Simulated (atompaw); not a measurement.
# Pseudopotential generation for Te

- system: tellurium (Te, Z = 52), core [Kr] 4d10, reference valence 5s1.5 5p4.5, valence charge 6.
- method: PAW (atompaw) potential, PBEsol, scalar-relativistic, made with atompaw 4.2.0.5

## Input
```
Te 52
GGA-PBESOL scalarrelativistic loggrid 1500 logderivrange -3 5 201
5 5 4 0 0 0
5 0 1.5
5 1 4.5
0 0 0
c
c
c
c
v
c
c
c
v
c
c
2
2.35 2.10 2.15 1.65
y
-0.7
n
y
0.01
n
y
0.3
n
custom rrkj gramschmidtortho sinc
bessel
1.85
2.35
2.35
2.35
2.35
```

The lines that ask for output files, and the closing END, are left off the end of the input.

Command:
```bash
atompaw < Te.input > Te.log
```

## The program's output
```
 Completed calculations for Te (AE)

 Exchange-correlation type: GGA, Perdew-Burke-Ernzerhof modified (PBEsol)

 Radial integration grid is logarithmic
 r0 =   1.6774151E-04 h =   8.7225585E-03   n =      1500 rmax =   8.0000000E+01

 Scalar relativistic calculation

 AEatom converged in  33 iterations
   nz     =  52.00
   delta  =       3.184679973829E-15

 All Electron Orbital energies:
  n  l      occupancy      energy
  1  0      2.0000000E+00 -2.3235861E+03
  2  0      2.0000000E+00 -3.5638483E+02
  3  0      2.0000000E+00 -7.0946019E+01
  4  0      2.0000000E+00 -1.2116979E+01
  5  0      1.5000000E+00 -1.1417850E+00
  2  1      6.0000000E+00 -3.1997834E+02
  3  1      6.0000000E+00 -5.9113730E+01
  4  1      6.0000000E+00 -8.4480328E+00
  5  1      4.5000000E+00 -4.5921691E-01
  3  2      1.0000000E+01 -4.1211967E+01
  4  2      1.0000000E+01 -3.1066353E+00

 Total energy
   Total                    :   -13582.83141484010594

 ---
 Completed calculations for Te (SC)

 Exchange-correlation type: GGA, Perdew-Burke-Ernzerhof modified (PBEsol)

 Radial integration grid is logarithmic
 r0 =   1.6774151E-04 h =   8.7225585E-03   n =      1500 rmax =   8.0000000E+01

 Scalar relativistic calculation

 SCatom converged in   4 iterations
   nz     =  52.00
   delta  =       2.889561694872E-15

 Valence Electron Orbital energies:
  n  l      occupancy      energy
   5  0      1.5000000E+00 -1.1417850E+00
   5  1      4.5000000E+00 -4.5921691E-01

 Total energy
   Total                    :   -13582.83141483710460
   Valence                  :     -356.19750311380955

 PAW parameters:
       lmax =            2
         rc =    2.3585428573130787
        irc =         1096
   rc_shape =    2.1056878752332855
    rc_vloc =    2.1615205410491702
    rc_core =    1.6638130102330786
   Vloc: truncated form - Vps(r)=A.sin(qr)/r for r<rc
   Projector type: RRKJ pseudization + Gram-Schmidt ortho.
   Sinc^2 compensation charge shape zeroed at   2.1057E+00

 Number of basis functions     5
 No.   n  nodes  l      Energy         Cp coeff         Occ
  1    5    4    0   -0.1141785E+01  0.1000000E+01  0.1500000E+01
  2  999    5    0   -0.7000000E+00 -0.1282833E+00  0.0000000E+00
  3    5    3    1   -0.4592169E+00  0.1000000E+01  0.4500000E+01
  4  999    4    1    0.1000000E-01  0.8599312E-02  0.0000000E+00
  5  999    2    2    0.3000000E+00  0.1000000E+01  0.0000000E+00

 Eigenvalues of overlap operator (in the basis of projectors):
    1        5.51515246E-02
    2        2.54306554E-01
    3        1.12857666E+00
    4        1.51663719E+00
    5        3.44232187E+00

 Orbital leakage outside PAW augmentation regions
   orb  is_core?  %out_of_sphere
   1 0    T           0.00
   2 0    T          -0.00
   3 0    T           0.00
   4 0    T           0.00
   5 0    F          30.44
   2 1    T           0.00
   3 1    T           0.00
   4 1    T           0.02
   5 1    F          55.57
   3 2    T           0.00
   4 2    T           0.55

 Summary of PAW energies
   Total valence energy     :   -356.19751764038386
   Smooth energy            :     10.12847608951886
   One center               :   -366.32599372990273
   Smooth kinetic           :      5.46340296660332
   Vloc energy              :      3.73566456093944
   Smooth exch-corr         :    -12.27410734035551
   One-center xc            :   -332.85728305971270
```

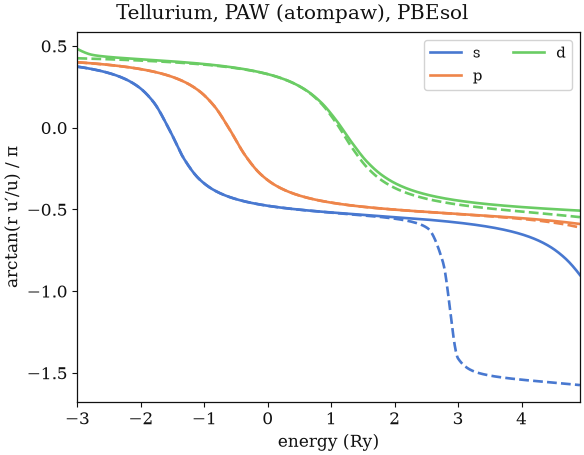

Unwrapped phase arctan(r u′/u) in units of π against energy, all-electron (solid) and pseudo (dashed); the pseudo phase is matched to the all-electron one at the reference energy. Here u = r R(r).

- Ghost states: Going away from the reference energies, the phases part by more than π/2 in: s at about 2.9 Ry (above its reference energy, pseudo phase lower). Such a step is either a state that only one of the two atoms has or an ordinary level shifted in energy. The separate test gives: no ghost state below the valence levels in the s, p, d, f channels.
- First channel to depart above its reference energy: the d channel: its phase error passes 0.05 rad 0.7 Ry above its reference energy, against 3.3 Ry for s.
- Range over which the phases agree within 0.05 rad: s: up to about 2.2 Ry; p: up to about 4.7 Ry; d: between about -2.6 and 1.0 Ry.
- Poles, where the radial function vanishes at the test radius: s: all-electron at 0.5 Ry, pseudo at 0.5 and 3.3 Ry; p: all-electron at 2.0 Ry, pseudo at 2.0 Ry; d: all-electron at 4.6 Ry, pseudo at 3.6 Ry.

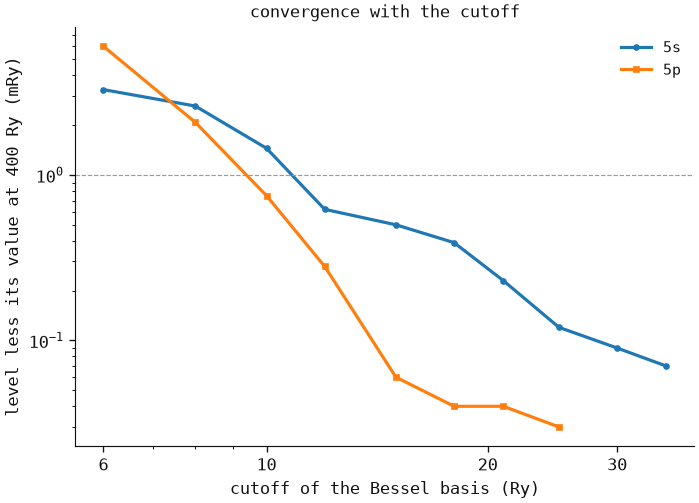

The pseudo-atom Hamiltonian at the reference potential is diagonalised in spherical Bessel functions (20 bohr box) up to the cutoff. Curves: distance of each valence level from its value at 400 Ry.

- Cutoffs from which each level stays within 1 mRy: 5s: 12 Ry; 5p: 10 Ry.
- Cutoffs for 10 and 1 mRy in the occupation-weighted sum of levels: 10 Ry and 18 Ry, on the ladder of cutoffs that was run.

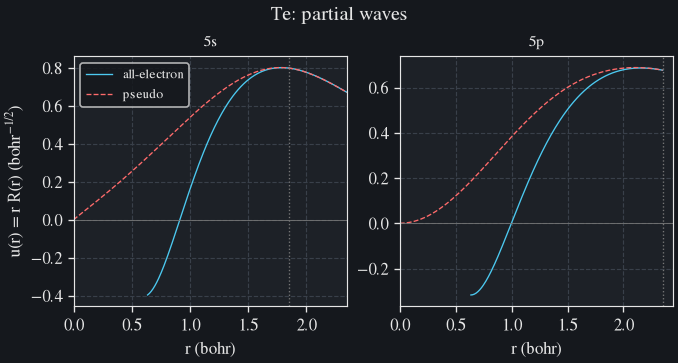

Pseudo-waves (dashed) against the all-electron radial functions (solid). Dotted lines mark the matching radii. The innermost oscillations of some all-electron curves aren't drawn. Pseudo-waves: 5s has no node; 5p has no node.

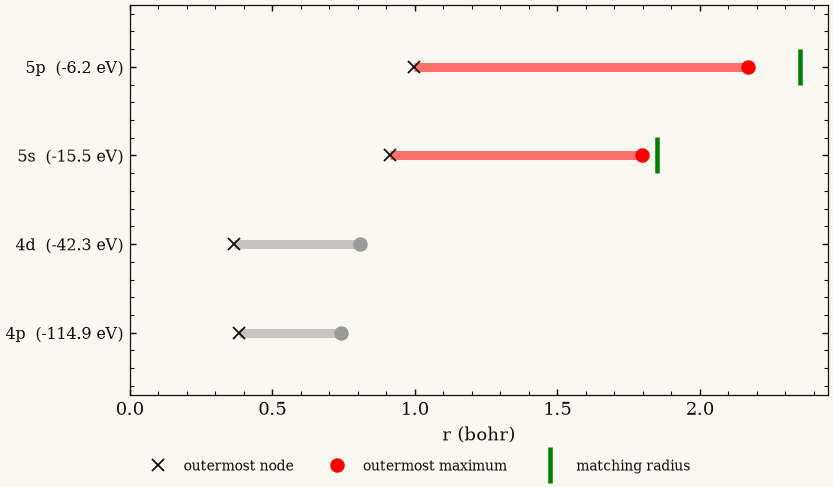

Outer shells of the all-electron reference atom: each bar runs from the outermost node (or the nucleus) to the outermost maximum of u(r); the tick is the radius chosen for the pseudo-wave. Shells without a tick have no pseudo-wave of their own. Levels, nodes and maxima are from ld1.x, scalar-relativistic.

- Radii against the shells: 5s: 1.85 bohr, outside the maximum; 5p: 2.35 bohr, outside the maximum.

## Summary

- outcome: generated
- cutoffs needed: 10 Ry and 18 Ry (the cutoffs, on a coarse ladder, from which the occupation-weighted sum of valence levels, in a spherical-Bessel basis at the reference potential, stays within 10 and 1 mRy of its value at 400 Ry); ghost states and empty shells don't enter this sum
- ghost test: no ghost state below the valence levels in the s, p, d, f channels (spherical-Bessel basis up to 400 Ry, 20 bohr box)
- lowest eigenvalue of the overlap operator S in a Bessel basis (separate test): 0.015 (s channel)
- overlap eigenvalues printed by atompaw (projector basis): 0.0552, 0.254, 1.13, 1.52, 3.44
- share of each valence orbital outside the PAW sphere: 5s 30 %, 5p 56 %
- range over which the phases arctan(r u′/u) at the test radius agree within 0.05 rad (a looser test near the poles than one of phase shifts): s: up to about 2.2 Ry; p: up to about 4.7 Ry; d: between about -2.6 and 1.0 Ry
- valence energy, all-electron and PAW: −356.1975 and −356.1975 Ry
- hardware: 1 CPU thread, shared host
- wall time: 3.1 s

## Notes

The overlap operator is close to singular, which makes the set fragile in plane-wave runs.
